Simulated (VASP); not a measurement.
# Driving VASP from ASE on YTe, part 2 of 4

Do ASE scripts that read YTe from different structure formats give one answer, and do several routes find one equilibrium volume? All runs use LDA. Left out of this account: 1 further run (self-consistent run: a reference on another mesh). The start is a cell from a database of measured crystal structures.

VASP 6.6.1; LDA; plane waves and PAW (Y_sv, Te).

So far. Step 2 (A single point (LDA, through ASE)): The pressure is -2.75 GPa and the largest force 0.000 eV/Å, so the cell is not at a minimum at these settings.

## 3. Self-consistent run (LDA, through ASE)

System of this step: YTe. The structure is cubic, space group Fm-3m (No. 225). The conventional cell has a = 6.114 Å, b = 6.114 Å, c = 6.114 Å, α = 90.00°, β = 90.00°, γ = 90.00°. Nearest to Y lie 6 Te at 3.06 Å. Te has 6 Y at 3.06 Å nearest. Farther neighbours and most contacts between anions are not listed.

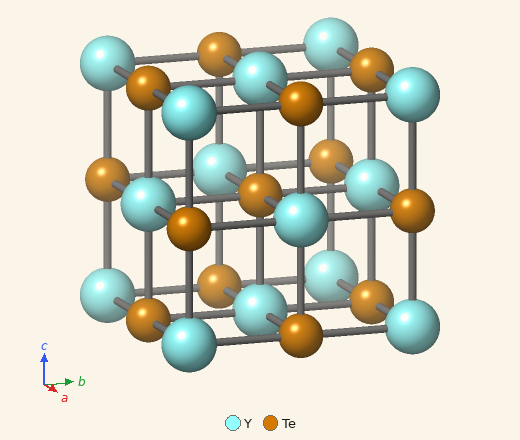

The cell of this step (yttrium light teal, tellurium orange). Some periodic images of atoms are drawn too.

The single point through ASE, with the structure read from a CIF with its space group. The file expands to the conventional cell of 8 atoms, on a 4×4×4 mesh.

Input file run.py:

```python
import numpy as np
from ase.calculators.vasp import Vasp
from ase.io import read
from ase.dft.bandgap import bandgap

atoms = read('YTe.cif')

calc = Vasp(
    xc='lda',
    pp='LDA',
    prec='Accurate',
    encut=400,
    ediff=1e-06,
    nelm=100,
    ismear=-1,
    sigma=0.05,
    lreal=False,
    algo='Normal',
    nbands=42,
    lasph=True,
    lorbit=11,
    lwave=False,
    lcharg=False,
    kpar=2,
    isif=2,
    pp_version='64',
    setups={'Y': '_sv', 'Te': ''},
    kpts=(4, 4, 4),
    gamma=True,
    txt='vasp.out',
)
atoms.calc = calc

print("energy (eV):", round(atoms.get_potential_energy(), 6))
print("Fermi level (eV):", round(calc.get_fermi_level(), 4))
print("forces (eV/A):")
print(np.round(atoms.get_forces(), 4))
print("stress (GPa, Voigt, tension positive):", np.round(atoms.get_stress() * 160.21766, 3))
gap, p1, p2 = bandgap(calc, direct=False)
print("gap on the mesh (eV):", round(gap, 4))
```

Input file YTe.cif:

```cif
data_YTe
_cell_length_a 6.11400000
_cell_length_b 6.11400000
_cell_length_c 6.11400000
_cell_angle_alpha 90.00000000
_cell_angle_beta 90.00000000
_cell_angle_gamma 90.00000000
_space_group_name_H-M_alt 'Fm-3m'
_space_group_name_Hall '-F 4 2 3'
_space_group_IT_number 225
loop_
_space_group_symop_operation_xyz
'x,y,z'
'-x,-y,-z'
'-y,x,z'
'y,-x,-z'
'-x,-y,z'
'x,y,-z'
'y,-x,z'
'-y,x,-z'
'x,-y,-z'
'-x,y,z'
'-y,-x,-z'
'y,x,z'
'-x,y,-z'
'x,-y,z'
'y,x,-z'
'-y,-x,z'
'z,x,y'
'-z,-x,-y'
'z,-y,x'
'-z,y,-x'
'z,-x,-y'
'-z,x,y'
'z,y,-x'
'-z,-y,x'
'-z,x,-y'
'z,-x,y'
'-z,-y,-x'
'z,y,x'
'-z,-x,y'
'z,x,-y'
'-z,y,x'
'z,-y,-x'
'y,z,x'
'-y,-z,-x'
'x,z,-y'
'-x,-z,y'
'-y,z,-x'
'y,-z,x'
'-x,z,y'
'x,-z,-y'
'-y,-z,x'
'y,z,-x'
'-x,-z,-y'
'x,z,y'
'y,-z,-x'
'-y,z,x'
'x,-z,y'
'-x,z,-y'
'x,y+1/2,z+1/2'
'-x,-y+1/2,-z+1/2'
'-y,x+1/2,z+1/2'
'y,-x+1/2,-z+1/2'
'-x,-y+1/2,z+1/2'
'x,y+1/2,-z+1/2'
'y,-x+1/2,z+1/2'
'-y,x+1/2,-z+1/2'
'x,-y+1/2,-z+1/2'
'-x,y+1/2,z+1/2'
'-y,-x+1/2,-z+1/2'
'y,x+1/2,z+1/2'
'-x,y+1/2,-z+1/2'
'x,-y+1/2,z+1/2'
'y,x+1/2,-z+1/2'
'-y,-x+1/2,z+1/2'
'z,x+1/2,y+1/2'
'-z,-x+1/2,-y+1/2'
'z,-y+1/2,x+1/2'
'-z,y+1/2,-x+1/2'
'z,-x+1/2,-y+1/2'
'-z,x+1/2,y+1/2'
'z,y+1/2,-x+1/2'
'-z,-y+1/2,x+1/2'
'-z,x+1/2,-y+1/2'
'z,-x+1/2,y+1/2'
'-z,-y+1/2,-x+1/2'
'z,y+1/2,x+1/2'
'-z,-x+1/2,y+1/2'
'z,x+1/2,-y+1/2'
'-z,y+1/2,x+1/2'
'z,-y+1/2,-x+1/2'
'y,z+1/2,x+1/2'
'-y,-z+1/2,-x+1/2'
'x,z+1/2,-y+1/2'
'-x,-z+1/2,y+1/2'
'-y,z+1/2,-x+1/2'
'y,-z+1/2,x+1/2'
'-x,z+1/2,y+1/2'
'x,-z+1/2,-y+1/2'
'-y,-z+1/2,x+1/2'
'y,z+1/2,-x+1/2'
'-x,-z+1/2,-y+1/2'
'x,z+1/2,y+1/2'
'y,-z+1/2,-x+1/2'
'-y,z+1/2,x+1/2'
'x,-z+1/2,y+1/2'
'-x,z+1/2,-y+1/2'
'x+1/2,y,z+1/2'
'-x+1/2,-y,-z+1/2'
'-y+1/2,x,z+1/2'
'y+1/2,-x,-z+1/2'
'-x+1/2,-y,z+1/2'
'x+1/2,y,-z+1/2'
'y+1/2,-x,z+1/2'
'-y+1/2,x,-z+1/2'
'x+1/2,-y,-z+1/2'
'-x+1/2,y,z+1/2'
'-y+1/2,-x,-z+1/2'
'y+1/2,x,z+1/2'
'-x+1/2,y,-z+1/2'
'x+1/2,-y,z+1/2'
'y+1/2,x,-z+1/2'
'-y+1/2,-x,z+1/2'
'z+1/2,x,y+1/2'
'-z+1/2,-x,-y+1/2'
'z+1/2,-y,x+1/2'
'-z+1/2,y,-x+1/2'
'z+1/2,-x,-y+1/2'
'-z+1/2,x,y+1/2'
'z+1/2,y,-x+1/2'
'-z+1/2,-y,x+1/2'
'-z+1/2,x,-y+1/2'
'z+1/2,-x,y+1/2'
'-z+1/2,-y,-x+1/2'
'z+1/2,y,x+1/2'
'-z+1/2,-x,y+1/2'
'z+1/2,x,-y+1/2'
'-z+1/2,y,x+1/2'
'z+1/2,-y,-x+1/2'
'y+1/2,z,x+1/2'
'-y+1/2,-z,-x+1/2'
'x+1/2,z,-y+1/2'
'-x+1/2,-z,y+1/2'
'-y+1/2,z,-x+1/2'
'y+1/2,-z,x+1/2'
'-x+1/2,z,y+1/2'
'x+1/2,-z,-y+1/2'
'-y+1/2,-z,x+1/2'
'y+1/2,z,-x+1/2'
'-x+1/2,-z,-y+1/2'
'x+1/2,z,y+1/2'
'y+1/2,-z,-x+1/2'
'-y+1/2,z,x+1/2'
'x+1/2,-z,y+1/2'
'-x+1/2,z,-y+1/2'
'x+1/2,y+1/2,z'
'-x+1/2,-y+1/2,-z'
'-y+1/2,x+1/2,z'
'y+1/2,-x+1/2,-z'
'-x+1/2,-y+1/2,z'
'x+1/2,y+1/2,-z'
'y+1/2,-x+1/2,z'
'-y+1/2,x+1/2,-z'
'x+1/2,-y+1/2,-z'
'-x+1/2,y+1/2,z'
'-y+1/2,-x+1/2,-z'
'y+1/2,x+1/2,z'
'-x+1/2,y+1/2,-z'
'x+1/2,-y+1/2,z'
'y+1/2,x+1/2,-z'
'-y+1/2,-x+1/2,z'
'z+1/2,x+1/2,y'
'-z+1/2,-x+1/2,-y'
'z+1/2,-y+1/2,x'
'-z+1/2,y+1/2,-x'
'z+1/2,-x+1/2,-y'
'-z+1/2,x+1/2,y'
'z+1/2,y+1/2,-x'
'-z+1/2,-y+1/2,x'
'-z+1/2,x+1/2,-y'
'z+1/2,-x+1/2,y'
'-z+1/2,-y+1/2,-x'
'z+1/2,y+1/2,x'
'-z+1/2,-x+1/2,y'
'z+1/2,x+1/2,-y'
'-z+1/2,y+1/2,x'
'z+1/2,-y+1/2,-x'
'y+1/2,z+1/2,x'
'-y+1/2,-z+1/2,-x'
'x+1/2,z+1/2,-y'
'-x+1/2,-z+1/2,y'
'-y+1/2,z+1/2,-x'
'y+1/2,-z+1/2,x'
'-x+1/2,z+1/2,y'
'x+1/2,-z+1/2,-y'
'-y+1/2,-z+1/2,x'
'y+1/2,z+1/2,-x'
'-x+1/2,-z+1/2,-y'
'x+1/2,z+1/2,y'
'y+1/2,-z+1/2,-x'
'-y+1/2,z+1/2,x'
'x+1/2,-z+1/2,y'
'-x+1/2,z+1/2,-y'
loop_
_atom_site_label
_atom_site_type_symbol
_atom_site_symmetry_multiplicity
_atom_site_Wyckoff_symbol
_atom_site_fract_x
_atom_site_fract_y
_atom_site_fract_z
_atom_site_occupancy
Y1 Y 4 a 0.0000000000 0.0000000000 0.0000000000 1
Te1 Te 4 b 0.5000000000 0.0000000000 0.0000000000 1
```

PAW data sets: Y_sv and Te (LDA family, release 64).

On the command line:

```sh
$ export ASE_VASP_COMMAND="mpirun -np 2 vasp_std"
$ python run.py
```

Output:

```text
energy (eV): -54.335561
Fermi level (eV): 6.6957
forces (eV/A):
[[-0. -0.  0.]
 [ 0.  0. -0.]
 [ 0.  0.  0.]
 [ 0.  0.  0.]
 [-0. -0. -0.]
 [-0. -0. -0.]
 [ 0. -0. -0.]
 [ 0. -0.  0.]]
stress (GPa, Voigt, tension positive): [ 2.81  2.81  2.81 -0.   -0.   -0.  ]
gap on the mesh (eV): 0.0
```

Elapsed: 37 s, on 2 MPI ranks of AMD EPYC 7R43, shared host; peak memory 0.38 GiB; 58 s of CPU time.

The INCAR that ASE wrote:

```
ENCUT = 400.000000
SIGMA = 0.050000
EDIFF = 1.00e-06
ALGO = Normal
PREC = Accurate
ISIF = 2
ISMEAR = -1
KPAR = 2
LORBIT = 11
NBANDS = 42
NELM = 100
LASPH = .TRUE.
LCHARG = .FALSE.
LWAVE = .FALSE.
LREAL = .FALSE.
```

The KPOINTS that ASE wrote:

```
KPOINTS created by Atomic Simulation Environment
0
Gamma
4 4 4
0 0 0
```

VASP's own log, vasp.out:

```text
[banner, memory and clock lines left out]
running    2 mpi-ranks, on    1 nodes
 distrk:  each k-point on    1 cores,    2 groups
 distr:  one band on    1 cores,    1 groups

 POSCAR found type information on POSCAR Y Te
 POSCAR found :  2 types and       8 ions
 LDA part: xc-table for (Slater(with rela. corr.)+CA(PZ))
 , standard interpolation
 POSCAR, INCAR and KPOINTS ok, starting setup
 FFT: planning ... GRIDC
 FFT: planning ... GRID_SOFT
 FFT: planning ... GRID
 WAVECAR not read
 entering main loop
       N       E                     dE             d eps       ncg     rms          rms(c)
DAV:   1     0.349163841827E+03    0.34916E+03   -0.27140E+04   840   0.122E+03
DAV:   2    -0.241928861014E+02   -0.37336E+03   -0.36451E+03  1044   0.300E+02
DAV:   3    -0.540618988538E+02   -0.29869E+02   -0.29596E+02  1216   0.614E+01
DAV:   4    -0.564489735822E+02   -0.23871E+01   -0.23794E+01  1360   0.158E+01
DAV:   5    -0.564950353183E+02   -0.46062E-01   -0.46039E-01  1158   0.238E+00    0.456E+01
DAV:   6    -0.546155271264E+02    0.18795E+01   -0.42377E+00   966   0.662E+00    0.314E+01
DAV:   7    -0.545131457846E+02    0.10238E+00   -0.46701E+00  1134   0.656E+00    0.511E+00
DAV:   8    -0.543607576990E+02    0.15239E+00   -0.17880E+00   916   0.440E+00    0.168E+00
DAV:   9    -0.543505514432E+02    0.10206E-01   -0.13176E-01  1096   0.133E+00    0.352E-01
DAV:  10    -0.543513081202E+02   -0.75668E-03   -0.61629E-03  1130   0.275E-01    0.559E-01
DAV:  11    -0.543509310325E+02    0.37709E-03   -0.28542E-03  1144   0.194E-01    0.109E-01
DAV:  12    -0.543509400810E+02   -0.90485E-05   -0.13991E-04  1158   0.466E-02    0.579E-02
DAV:  13    -0.543509375058E+02    0.25752E-05   -0.16025E-05  1064   0.174E-02    0.221E-02
DAV:  14    -0.543509377382E+02   -0.23239E-06   -0.13192E-06   710   0.582E-03
   1 F= -.54350938E+02 E0= -.54335561E+02  d E =-.307538E-01
```

OUTCAR, selected parts (step 3):

```text
  LATTYP: Found a simple cubic cell.
 ALAT       =     6.1140000000

The static configuration has the point symmetry O_h .

 Found     10 irreducible k-points:

   k-points           NKPTS =     10   k-points in BZ     NKDIM =     10   number of bands    NBANDS=     42

   dimension x,y,z NGX =    40 NGY =   40 NGZ =   40
   dimension x,y,z NGXF=    80 NGYF=   80 NGZF=   80

   ENCUT  =  400.0 eV  29.40 Ry    5.42 a.u.   9.97  9.97  9.97*2*pi/ulx,y,z

   NELECT =      68.0000    total number of electrons

 E-fermi :   6.6957

 k-point     1 :       0.0000    0.0000    0.0000
  band No.  band energies     occupation
    ...
     34       4.8781      2.00000
     35       4.8781      2.00000
     36       6.4914      1.96699
     37       6.4914      1.96699
     38       6.4914      1.96699
     39       7.0879      0.00079
     40       7.0879      0.00079
     41       7.9879      0.00000
     42       7.9897      0.00000

 k-point     2 :       0.2500    0.0000    0.0000
  band No.  band energies     occupation
    ...
     32       4.1933      2.00000
     33       5.0518      2.00000
     34       5.8929      2.00000
     35       5.8929      2.00000
     36       6.1582      1.99996
     37       7.1998      0.00008
     38       7.2521      0.00003
     39       7.2521      0.00003
     40       7.7321      0.00000
     41       7.8307      0.00000
    ...

  Total       -4.0080655     -4.0080655     -4.0080655      0.0000000      0.0000000      0.0000000
  in kB      -28.0975913    -28.0975913    -28.0975913      0.0000000      0.0000000      0.0000000
  external PRESSURE =     -28.0975913 kB  Pullay stress =       0.0000000 kB

  energy-cutoff  :      400.00
  volume of cell :      228.55
      direct lattice vectors                 reciprocal lattice vectors
     6.114000000  0.000000000  0.000000000     0.163559045  0.000000000  0.000000000
     0.000000000  6.114000000  0.000000000     0.000000000  0.163559045  0.000000000
     0.000000000  0.000000000  6.114000000     0.000000000  0.000000000  0.163559045

 POSITION                                       TOTAL-FORCE (eV/Angst)
 -----------------------------------------------------------------------------------
      0.00000      0.00000      0.00000        -0.000000     -0.000000      0.000000
      0.00000      3.05700      3.05700         0.000000      0.000000     -0.000000
      3.05700      0.00000      3.05700         0.000000      0.000000      0.000000
      3.05700      3.05700      0.00000         0.000000      0.000000      0.000000
      3.05700      0.00000      0.00000        -0.000000     -0.000000     -0.000000
      0.00000      3.05700      0.00000        -0.000000     -0.000000     -0.000000
      0.00000      0.00000      3.05700         0.000000     -0.000000     -0.000000
      3.05700      3.05700      3.05700         0.000000     -0.000000      0.000000
 -----------------------------------------------------------------------------------
    total drift:                                0.000000      0.000000     -0.000000

  FREE ENERGIE OF THE ION-ELECTRON SYSTEM (eV)
  ---------------------------------------------------
  free  energy   TOTEN  =       -54.3509377382 eV

  energy  without entropy=      -54.3201839147  energy(sigma->0) =      -54.33556083

 total charge
# of ion       s       p       d       f       tot
--------------------------------------------------
    1        2.153   6.260   1.069   0.036   9.519
    2        2.153   6.260   1.069   0.036   9.519
    3        2.153   6.260   1.069   0.036   9.519
    4        2.153   6.260   1.069   0.036   9.519
    5        1.338   2.152   0.047   0.000   3.537
    6        1.338   2.152   0.047   0.000   3.537
    7        1.338   2.152   0.047   0.000   3.537
    8        1.338   2.152   0.047   0.000   3.537
--------------------------------------------------
tot         13.965  33.649   4.464   0.145  52.222

[... 1 part as in an earlier step ...]

[... 7 further parts left out ...]
```

The k-mesh is coarse for a metal. At this level the cell is under a tension of 2.8 GPa, so at these settings it is away from equilibrium.

Numbers from this step:

- electronic steps: 14
- electrons: 68
- bands: 42
- irreducible k points: 10
- free energy (TOTEN): -54.3509 eV
- energy at zero smearing: -54.3356 eV
- Fermi energy: 6.696 eV
- pressure: -2.810 GPa

The energy lies -10.42 meV an atom from the first script, since this cell and mesh sample the zone at other points.

(Continued in part 3 of 4.)

[Lines on the potential files, build, host, timing and source positions are cut from VASP's logs without a mark.]

[Logs are printed without paths, hosts, clocks, repeated set-up lines and the standing remarks that a program may print on its own settings, such as how far it seeks lower states.]

[Hosts, paths, dates, database ids (printed as entryN), source tags and the programs' standing remarks are cut or masked in the printed files.]

[A measured line is paired with the nearest computed mode of its activity, which favours agreement.]

[In band tables of VASP the shares of atoms and orbitals are scaled to a sum of 1 inside the atoms' spheres.]
